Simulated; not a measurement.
Geometry relaxation of Mo2Pb (part 1 of 2)

The run: geometry relaxation of Mo2Pb (P1, 6 atoms in the cell). Method and program: DFT PBE, scalar-relativistic, plane waves, PAW.

The structure was made by swapping elements on the sites of another compound; it need not be a known phase. The run did not end well. It belongs to a series of runs on one base structure; here: cuprite type (Pn-3m, No. 224); cell x1, atoms moved at random (sigma 0.05 Å) and cell strained at random (1.5 %), then relaxed without symmetry. Figures and captions count atoms from 1; the log counts them from 0 in places.

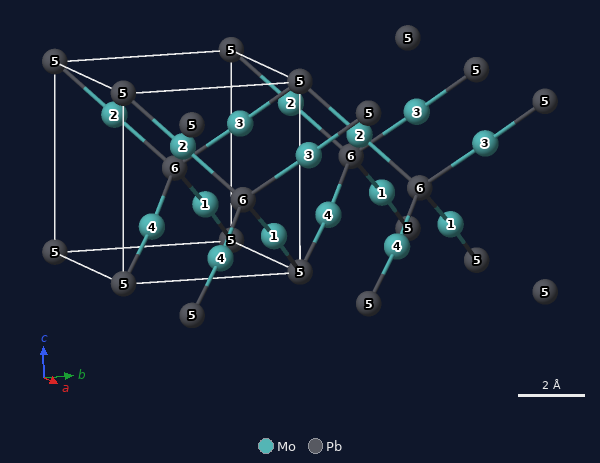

Fig. 1: The structure as given in the input (ball-and-stick view of the cell of the calculation, set on other vectors, repeated 2 × 2 × 1, seen slightly off an axis; atoms are numbered from 1 in the order of the input).

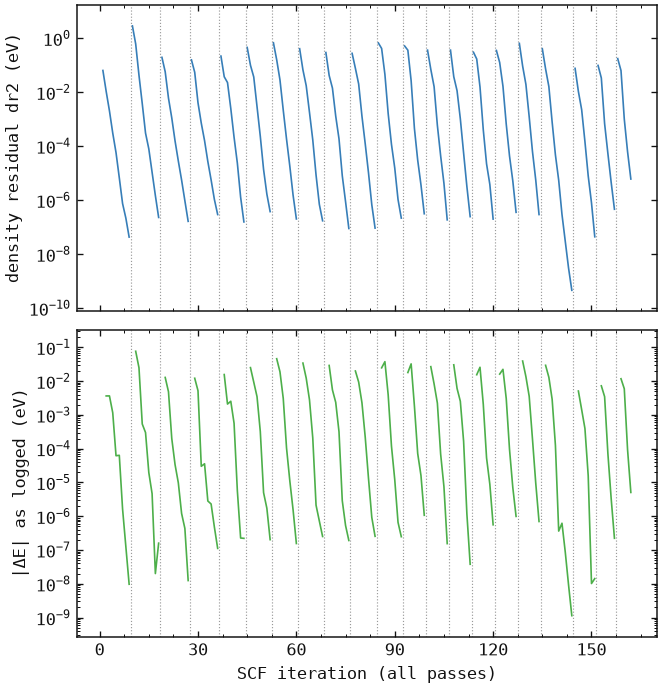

Fig. 2: Convergence of the self-consistent field: density residual dr2 and size of the energy change against the SCF iteration. Dotted lines part the SCF passes that the log prints in full.

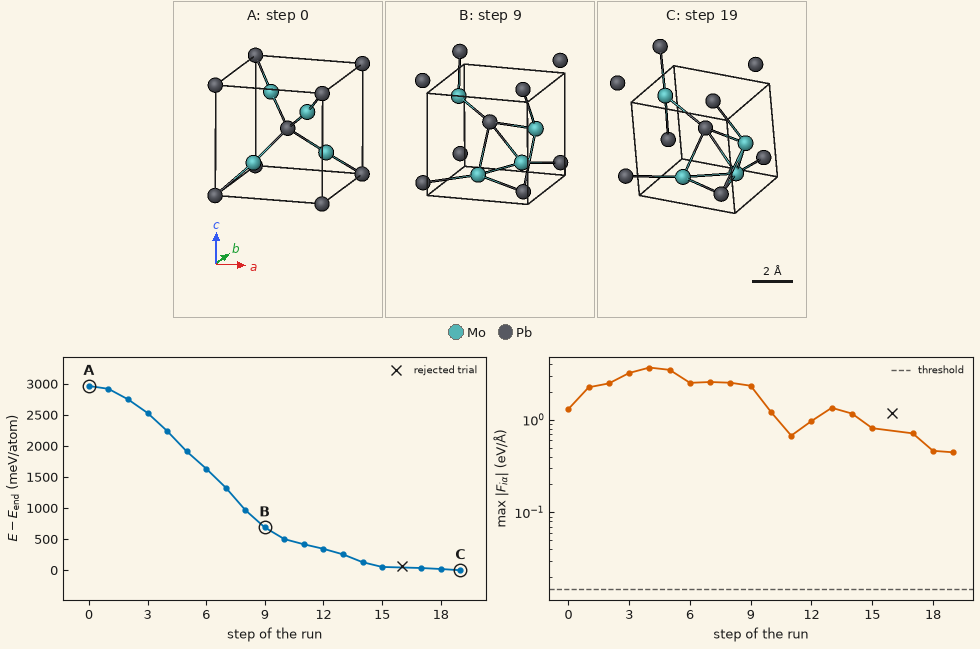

Fig. 3: Frames of the relaxation (ball-and-stick view of the cell of the calculation, seen slightly off an axis) above the curves, on which the letters mark them (the first geometry is step 0 here and step 1 in the log).

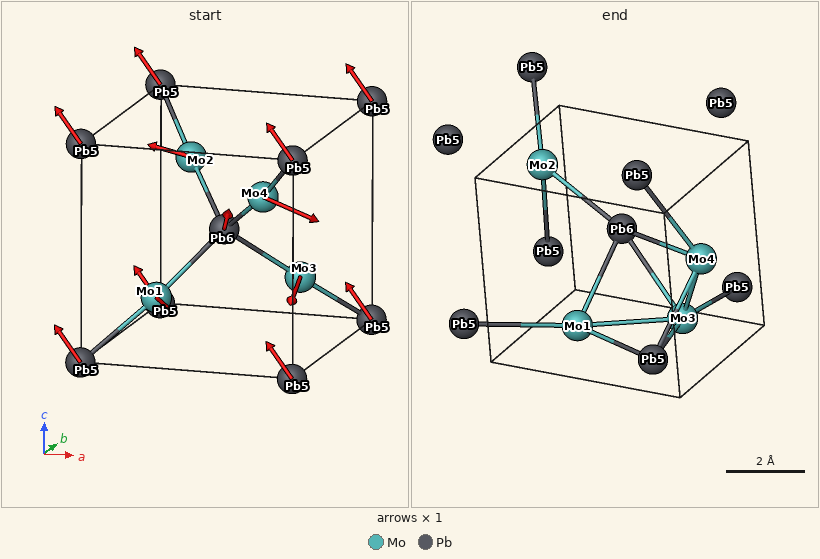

Fig. 4: Before (left) and after (right) the relaxation, at one scale (ball-and-stick view of the cell of the calculation, seen slightly off an axis). The red arrows give the displacements (without the part carried along by the change of the cell), at true length. The run was cut off at its time limit before the relaxation converged, so the last structure is only a point on the way. The largest move relative to the cell is that of Mo4, 1.61 Å. Largest moves by element: Mo 1.61 Å, Pb 1.22 Å. The volume changes by −34.5 %, with a 5.843 → 5.154 Å (−11.8 %), b 5.950 → 5.645 Å (−5.1 %), c 5.871 → 4.832 Å (−17.7 %), α 89.6° → 79.7°, β 88.7° → 102.9°, γ 90.1° → 85.2°. Distances before and after: Mo3–Pb5 4.919 → 2.886 Å, Mo3–Pb6 4.846 → 2.927 Å, Mo2–Pb6 4.867 → 2.949 Å, Mo4–Pb5 4.809 → 2.965 Å. New bonds form: Mo1–Mo2 (4.14 → 2.56 Å), Mo1–Mo3 (4.15 → 2.75 Å), Mo1–Mo4 (4.18 → 2.51 Å), Mo1–Pb5 (4.75 → 3.10 Å). Among the angles that change: Pb5–Mo4–Pb6 174.4° → 78.4°, Pb5–Mo3–Pb6 178.8° → 84.7°, Mo1–Pb5–Mo4 109.7° → 48.5°. The space group stays P1 (No. 1). Over 19 geometry steps the energy falls by 2966 meV per atom. Largest force component: 1.3 eV/Å at the start, 0.44 eV/Å at the end. The pressure goes from 0.25 to −0.27 GPa. The line search rejected the trial step at point 16 (counted from 0) and went back. (Atoms are counted from 1 in the order of the input.)

These pictures come from the run below.

The input:
```yaml
crystal:
  lattice:
    - [5.8427885827, -0.0056655304, 0.0665454225]
    - [-0.0056655304, 5.9495406813, 0.0196081849]
    - [0.0665454225, 0.0196081849, 5.8704361525]
  atoms:
    - { symbol: Mo, position: [0.261315261, 0.2500623284, 0.2482262349] }
    - { symbol: Mo, position: [0.2371824798, 0.7485468091, 0.7541079143] }
    - { symbol: Mo, position: [0.7515164244, 0.7557212117, 0.2413173753] }
    - { symbol: Mo, position: [0.7647090359, 0.2481840134, 0.7469330748] }
    - { symbol: Pb, position: [-0.00398144, 0.0022750374, -0.0020988857] }
    - { symbol: Pb, position: [0.4892582388, 0.4952106, 0.5115142865] }
basis:
  ecutwfc: 420
kpoints:
  mp_grid: { grid: [4, 4, 4] }
hamiltonian:
  xc: pbe
scf:
  occupations: { method: gaussian, width: 0.1 }
output:
  forces: true
  stress: true
  eigenvalues: true
relax:
  adjacent_minimum: "off"
  f_tol: 0.015
  max_steps: 120
  cell: { stress_tol: 0.15 }
```

Run as:
```bash
dft run input.yaml --threads 1 --pin off --max-ram 2560MiB --backend cpu --events-out ev --progress --plain --runs-dir out
```

Log:
```
Engine: dft, x86_64-unknown-linux-gnu
Pseudopotentials: kind: paw
Pseudopotential: Mo, paw, valence charge 14, recommended cutoff 420 eV (normal), Mo.paw
Pseudopotential: Pb, paw, valence charge 14, recommended cutoff 420 eV (normal), Pb.paw
Functional definition: PBE
  parameter kappa = 0.804
  parameter beta = 0.06672455060314922
  exchange = pbe_x(kappa = kappa, mu = beta*pi^2/3)
  correlation = pbe_c(beta = beta)
Crystal: 6 atoms, lattice volume = 204.039 Å³
Basis set: ecut = 420 eV, 3951 PW (Γ), exchange–correlation on 80×80×80 points (8 copies of the dense FFT grid, shifted against one another)
Bands: 51, of which v1, the nominal top of the filled ones, is band 42 counted from 1 (41 counted from 0)
Symmetry: 1 space group operations
Space group: P1 (ITA 1), of the structure as read, at distance tolerance 5.9e-5 Å
k-points: 36 of 64 (time reversal used)
Non-local potential: Mo, projectors of the file, l = 0: 3, l = 1: 2, l = 2: 2, l = 3: 1
Non-local potential: Pb, projectors of the file, l = 0: 2, l = 1: 2, l = 2: 2, l = 3: 2
PAW form: soft (Blöchl's): semilocal exchange-correlation on the pseudo side does not see the compensation charge
PAW one-centre angular grid: Mo, 590 points (default); XC on 64 Gauss nodes
PAW one-centre angular grid: Pb, 590 points (default); XC on 64 Gauss nodes
Initial density: superposition of atomic densities (neutral atoms: chi_scale 0, normalization atom), corrected by the library's trained network
Initial wavefunctions: pseudopotential atomic-orbital guess
Functional: x = pbe(κ = 0.804, μ = 0.2195149727645171), c = pbe(β = 0.06672455060314922)
SCF iter   1: F=—  HF=-43613.649851 eV  |F-HF|=—  |Δ(HF+E_count)|=         —  Δρ=6.61e-3  dr2=6.40e-2  ethr=1.77e-3  ⟨swp⟩=7.0  Hψ=6993  notcnv=0
preconditioner: auto → Kerker (q_TF=auto, 2.353 Å⁻¹)  [metal: Δε(μ)=0.002 eV  Ē_g=8.266 eV  σ=0.100 eV  W_gap=0.01  n_scr=32 (ndim 8)  ℏωp=18.7 eV  f_vac=0.002  D(μ)=23.62/eV (n_scr^D=336)]
SCF iter   2: F=—  HF=-43613.653500 eV  |F-HF|=—  |Δ(HF+E_count)|=   3.65e-3  Δρ=2.96e-3  dr2=1.07e-2  ethr=7.62e-5  ⟨swp⟩=1.7  Hψ=2364  notcnv=0
SCF iter   3: F=—  HF=-43613.657158 eV  |F-HF|=—  |Δ(HF+E_count)|=   3.66e-3  Δρ=1.09e-3  dr2=2.03e-3  ethr=1.27e-5  ⟨swp⟩=1.4  Hψ=1901  notcnv=0
SCF iter   4: F=—  HF=-43613.658315 eV  |F-HF|=—  |Δ(HF+E_count)|=   1.16e-3  Δρ=2.99e-4  dr2=3.06e-4  ethr=2.42e-6  ⟨swp⟩=2.0  Hψ=2276  notcnv=0
SCF iter   5: F=—  HF=-43613.658377 eV  |F-HF|=—  |Δ(HF+E_count)|=   6.20e-5  Δρ=1.50e-4  dr2=5.78e-5  ethr=3.64e-7  ⟨swp⟩=1.1  Hψ=1832  notcnv=0
SCF iter   6: F=—  HF=-43613.658441 eV  |F-HF|=—  |Δ(HF+E_count)|=   6.38e-5  Δρ=5.05e-5  dr2=6.73e-6  ethr=6.88e-8  ⟨swp⟩=2.0  Hψ=2344  notcnv=0
SCF iter   7: F=—  HF=-43613.658443 eV  |F-HF|=—  |Δ(HF+E_count)|=   1.64e-6  Δρ=1.56e-5  dr2=7.48e-7  ethr=8.01e-9  ⟨swp⟩=2.0  Hψ=2230  notcnv=0
SCF iter   8: F=—  HF=-43613.658443 eV  |F-HF|=—  |Δ(HF+E_count)|=   1.26e-7  Δρ=1.05e-5  dr2=2.16e-7  ethr=8.90e-10  ⟨swp⟩=2.0  Hψ=2309  notcnv=0
SCF iter   9: F=-43613.658443 eV  HF=-43613.658443 eV  |F-HF|=1.87e-8  |Δ(HF+E_count)|=   9.71e-9  Δρ=4.17e-6  dr2=4.28e-8  ethr=1.19e-10  ⟨swp⟩=6.0  Hψ=6522  notcnv=0
SCF 1 converged in 9 iterations: F = -43613.658443 eV  dr2 = 4.28e-8
  greatest PAW one-centre occupation: 0.998 electrons in one spin orbital (limit 2), on the Mo atom at site 1 (counted from 0), in its partial waves of l = 0
relax step   1: F+E_penalty+E_count = -43613.65844295 eV  Δ(F+E_penalty+E_count) = +0.000e0 eV  max|allowed force component| = 1.305e0 eV/Å  Δτ_max = 0.0000 Å  P = +0.254 GPa  Ω = 204.039 Å³  (9 SCF iters, dr2 threshold 1.00e-7 eV, accepted)
Crystal: 6 atoms, lattice volume = 201.056 Å³
Basis set: ecut = 420 eV, 3907 PW (Γ), exchange–correlation on 80×80×80 points (8 copies of the dense FFT grid, shifted against one another)
Initial density: handed on by an earlier stage of this run
Initial wavefunctions: those handed on with the density
SCF iter   1: F=—  HF=-43614.036231 eV  |F-HF|=—  |Δ(HF+E_count)|=         —  Δρ=2.14e-2  dr2=2.87e0  ethr=3.10e-3  ⟨swp⟩=9.8  Hψ=8217  notcnv=0
preconditioner: auto → Kerker (q_TF=auto, 2.359 Å⁻¹)  [metal: Δε(μ)=0.002 eV  Ē_g=8.293 eV  σ=0.100 eV  W_gap=0.01  n_scr=36 (ndim 8)  ℏωp=18.9 eV  f_vac=0.000  D(μ)=20.80/eV (n_scr^D=254)]
SCF iter   2: F=—  HF=-43613.959465 eV  |F-HF|=—  |Δ(HF+E_count)|=   7.68e-2  Δρ=1.02e-2  dr2=6.14e-1  ethr=3.10e-3  ⟨swp⟩=1.0  Hψ=2124  notcnv=0
SCF iter   3: F=—  HF=-43613.934417 eV  |F-HF|=—  |Δ(HF+E_count)|=   2.50e-2  Δρ=3.29e-3  dr2=4.26e-2  ethr=7.31e-4  ⟨swp⟩=1.1  Hψ=1834  notcnv=0
SCF iter   4: F=—  HF=-43613.933877 eV  |F-HF|=—  |Δ(HF+E_count)|=   5.39e-4  Δρ=1.00e-3  dr2=3.79e-3  ethr=5.07e-5  ⟨swp⟩=1.0  Hψ=1832  notcnv=0
SCF iter   5: F=—  HF=-43613.934178 eV  |F-HF|=—  |Δ(HF+E_count)|=   3.01e-4  Δρ=3.33e-4  dr2=3.06e-4  ethr=4.51e-6  ⟨swp⟩=2.0  Hψ=2242  notcnv=0
SCF iter   6: F=—  HF=-43613.934198 eV  |F-HF|=—  |Δ(HF+E_count)|=   1.97e-5  Δρ=2.01e-4  dr2=7.95e-5  ethr=3.65e-7  ⟨swp⟩=2.4  Hψ=2683  notcnv=0  defer=2
SCF iter   7: F=—  HF=-43613.934193 eV  |F-HF|=—  |Δ(HF+E_count)|=   4.68e-6  Δρ=6.71e-5  dr2=1.08e-5  ethr=9.46e-8  ⟨swp⟩=2.5  Hψ=2910  notcnv=0  defer=2
SCF iter   8: F=—  HF=-43613.934193 eV  |F-HF|=—  |Δ(HF+E_count)|=   2.01e-8  Δρ=2.35e-5  dr2=1.48e-6  ethr=1.28e-8  ⟨swp⟩=1.5  Hψ=2179  notcnv=0  defer=2
SCF iter   9: F=-43613.934193 eV  HF=-43613.934193 eV  |F-HF|=4.47e-8  |Δ(HF+E_count)|=   1.60e-7  Δρ=1.04e-5  dr2=2.29e-7  ethr=7.14e-10  ⟨swp⟩=7.5  Hψ=7067  notcnv=0
SCF 2 converged in 9 iterations: F = -43613.934193 eV  dr2 = 2.29e-7
  greatest PAW one-centre occupation: 0.998 electrons in one spin orbital (limit 2), on the Mo atom at site 2 (counted from 0), in its partial waves of l = 0
relax step   2: F+E_penalty+E_count = -43613.93419341 eV  Δ(F+E_penalty+E_count) = -2.758e-1 eV  max|allowed force component| = 2.242e0 eV/Å  Δτ_max = 0.1944 Å  P = +0.641 GPa  Ω = 201.056 Å³  energy of the carried Pulay correction = +3.262e-4 eV  (9 SCF iters, dr2 threshold 6.00e-7 eV, accepted)
[... from here on the SCF iterations and repeated set-up lines of each step are left out, up to the last step ...]
SCF 3 converged in 9 iterations: F = -43614.947798 eV  dr2 = 1.64e-7
relax step   3: F+E_penalty+E_count = -43614.94779752 eV  Δ(F+E_penalty+E_count) = -1.014e0 eV  max|allowed force component| = 2.469e0 eV/Å  Δτ_max = 0.1952 Å  P = -0.465 GPa  Ω = 198.999 Å³  energy of the carried Pulay correction = +5.540e-4 eV  (9 SCF iters, dr2 threshold 6.00e-7 eV, accepted)
SCF 4 converged in 9 iterations: F = -43616.263646 eV  dr2 = 2.93e-7
relax step   4: F+E_penalty+E_count = -43616.26364640 eV  Δ(F+E_penalty+E_count) = -1.316e0 eV  max|allowed force component| = 3.199e0 eV/Å  Δτ_max = 0.1961 Å  P = -1.260 GPa  Ω = 195.441 Å³  energy of the carried Pulay correction = +9.535e-4 eV  (9 SCF iters, dr2 threshold 6.00e-7 eV, accepted)
SCF 5 converged in 8 iterations: F = -43618.000572 eV  dr2 = 1.56e-7
relax step   5: F+E_penalty+E_count = -43618.00057201 eV  Δ(F+E_penalty+E_count) = -1.737e0 eV  max|allowed force component| = 3.661e0 eV/Å  Δτ_max = 0.1961 Å  P = -1.902 GPa  Ω = 191.220 Å³  energy of the carried Pulay correction = +1.437e-3 eV  (8 SCF iters, dr2 threshold 6.00e-7 eV, accepted)
SCF 6 converged in 8 iterations: F = -43619.973690 eV  dr2 = 3.76e-7
relax step   6: F+E_penalty+E_count = -43619.97368972 eV  Δ(F+E_penalty+E_count) = -1.973e0 eV  max|allowed force component| = 3.457e0 eV/Å  Δτ_max = 0.1956 Å  P = -1.723 GPa  Ω = 186.693 Å³  energy of the carried Pulay correction = +1.967e-3 eV  (8 SCF iters, dr2 threshold 6.00e-7 eV, accepted)
SCF 7 converged in 8 iterations: F = -43621.643702 eV  dr2 = 2.01e-7
relax step   7: F+E_penalty+E_count = -43621.64370236 eV  Δ(F+E_penalty+E_count) = -1.670e0 eV  max|allowed force component| = 2.504e0 eV/Å  Δτ_max = 0.1943 Å  P = +0.557 GPa  Ω = 181.451 Å³  energy of the carried Pulay correction = +2.596e-3 eV  (8 SCF iters, dr2 threshold 6.00e-7 eV, accepted)
SCF 8 converged in 8 iterations: F = -43623.471064 eV  dr2 = 1.72e-7
relax step   8: F+E_penalty+E_count = -43623.47106364 eV  Δ(F+E_penalty+E_count) = -1.827e0 eV  max|allowed force component| = 2.556e0 eV/Å  Δτ_max = 0.1963 Å  P = -0.104 GPa  Ω = 174.875 Å³  energy of the carried Pulay correction = +3.410e-3 eV  (8 SCF iters, dr2 threshold 6.00e-7 eV, accepted)
SCF 9 converged in 8 iterations: F = -43625.640178 eV  dr2 = 8.90e-8
relax step   9: F+E_penalty+E_count = -43625.64017834 eV  Δ(F+E_penalty+E_count) = -2.169e0 eV  max|allowed force component| = 2.510e0 eV/Å  Δτ_max = 0.1992 Å  P = -5.202 GPa  Ω = 168.299 Å³  energy of the carried Pulay correction = +4.254e-3 eV  (8 SCF iters, dr2 threshold 6.00e-7 eV, accepted)
SCF 10 converged in 8 iterations: F = -43627.322006 eV  dr2 = 9.22e-8
relax step  10: F+E_penalty+E_count = -43627.32200577 eV  Δ(F+E_penalty+E_count) = -1.682e0 eV  max|allowed force component| = 2.330e0 eV/Å  Δτ_max = 0.1958 Å  P = -5.433 GPa  Ω = 162.356 Å³  energy of the carried Pulay correction = +5.042e-3 eV  (8 SCF iters, dr2 threshold 6.00e-7 eV, accepted)
SCF 11 converged in 8 iterations: F = -43628.446899 eV  dr2 = 2.16e-7
relax step  11: F+E_penalty+E_count = -43628.44689926 eV  Δ(F+E_penalty+E_count) = -1.125e0 eV  max|allowed force component| = 1.214e0 eV/Å  Δτ_max = 0.1950 Å  P = -2.332 GPa  Ω = 155.899 Å³  energy of the carried Pulay correction = +5.928e-3 eV  (8 SCF iters, dr2 threshold 6.00e-7 eV, accepted)
SCF 12 converged in 7 iterations: F = -43628.949662 eV  dr2 = 3.13e-7
relax step  12: F+E_penalty+E_count = -43628.94966159 eV  Δ(F+E_penalty+E_count) = -5.028e-1 eV  max|allowed force component| = 6.735e-1 eV/Å  Δτ_max = 0.2000 Å  P = -1.103 GPa  Ω = 153.078 Å³  energy of the carried Pulay correction = +6.325e-3 eV  (7 SCF iters, dr2 threshold 6.00e-7 eV, accepted)
SCF 13 converged in 7 iterations: F = -43629.386057 eV  dr2 = 1.86e-7
relax step  13: F+E_penalty+E_count = -43629.38605679 eV  Δ(F+E_penalty+E_count) = -4.364e-1 eV  max|allowed force component| = 9.685e-1 eV/Å  Δτ_max = 0.1973 Å  P = -1.171 GPa  Ω = 149.895 Å³  energy of the carried Pulay correction = +6.781e-3 eV  (7 SCF iters, dr2 threshold 6.00e-7 eV, accepted)
SCF 14 converged in 7 iterations: F = -43629.922288 eV  dr2 = 2.45e-7
relax step  14: F+E_penalty+E_count = -43629.92228751 eV  Δ(F+E_penalty+E_count) = -5.362e-1 eV  max|allowed force component| = 1.346e0 eV/Å  Δτ_max = 0.1968 Å  P = -0.702 GPa  Ω = 145.747 Å³  energy of the carried Pulay correction = +7.387e-3 eV  (7 SCF iters, dr2 threshold 6.00e-7 eV, accepted)
SCF 15 converged in 7 iterations: F = -43630.675756 eV  dr2 = 1.99e-7
relax step  15: F+E_penalty+E_count = -43630.67575650 eV  Δ(F+E_penalty+E_count) = -7.535e-1 eV  max|allowed force component| = 1.166e0 eV/Å  Δτ_max = 0.1947 Å  P = -0.407 GPa  Ω = 141.353 Å³  energy of the carried Pulay correction = +8.045e-3 eV  (7 SCF iters, dr2 threshold 6.00e-7 eV, accepted)
SCF 16 converged in 7 iterations: F = -43631.135899 eV  dr2 = 3.54e-7
relax step  16: F+E_penalty+E_count = -43631.13589874 eV  Δ(F+E_penalty+E_count) = -4.601e-1 eV  max|allowed force component| = 8.106e-1 eV/Å  Δτ_max = 0.1950 Å  P = +2.115 GPa  Ω = 136.801 Å³  energy of the carried Pulay correction = +8.745e-3 eV  (7 SCF iters, dr2 threshold 6.00e-7 eV, accepted)
SCF 17 converged in 7 iterations: F = -43630.996952 eV  dr2 = 2.93e-7
relax step  17: F+E_penalty+E_count = -43630.99695216 eV  Δ(F+E_penalty+E_count) = +1.389e-1 eV  max|allowed force component| = 1.171e0 eV/Å  Δτ_max = 0.1950 Å  P = -0.945 GPa  Ω = 137.499 Å³  energy of the carried Pulay correction = +8.636e-3 eV  (7 SCF iters, dr2 threshold 6.00e-7 eV, rejected (line search))
SCF 18 converged in 10 iterations: F = -43631.238977 eV  dr2 = 4.56e-10
relax step  18: F+E_penalty+E_count = -43631.23897740 eV  Δ(F+E_penalty+E_count) = -1.031e-1 eV  max|allowed force component| = 7.129e-1 eV/Å  Δτ_max = 0.0975 Å  P = +0.860 GPa  Ω = 136.051 Å³  energy of the carried Pulay correction = +8.862e-3 eV  (10 SCF iters, accepted)
SCF 19 converged in 7 iterations: F = -43631.335106 eV  dr2 = 4.39e-8
relax step  19: F+E_penalty+E_count = -43631.33510607 eV  Δ(F+E_penalty+E_count) = -9.613e-2 eV  max|allowed force component| = 4.620e-1 eV/Å  Δτ_max = 0.0974 Å  P = +0.044 GPa  Ω = 135.322 Å³  energy of the carried Pulay correction = +8.976e-3 eV  (7 SCF iters, dr2 threshold 6.00e-7 eV, accepted)
Crystal: 6 atoms, lattice volume = 133.706 Å³
Basis set: ecut = 420 eV, 2609 PW (Γ), exchange–correlation on 80×80×80 points (8 copies of the dense FFT grid, shifted against one another)
iter 1 solved again at ethr=1.14e-4 eV; its pass at ethr=3.10e-3 eV (dr2=9.54e-2 eV) is discarded
```

Time and hardware: the PBE cell relaxation behind this (6 atoms in its input) was stopped at its time limit after 14 min of wall time on one thread of Intel Xeon Platinum 8488C (Sapphire Rapids), with a peak memory of 0.6 GiB. The host was shared, and the program was a development build.
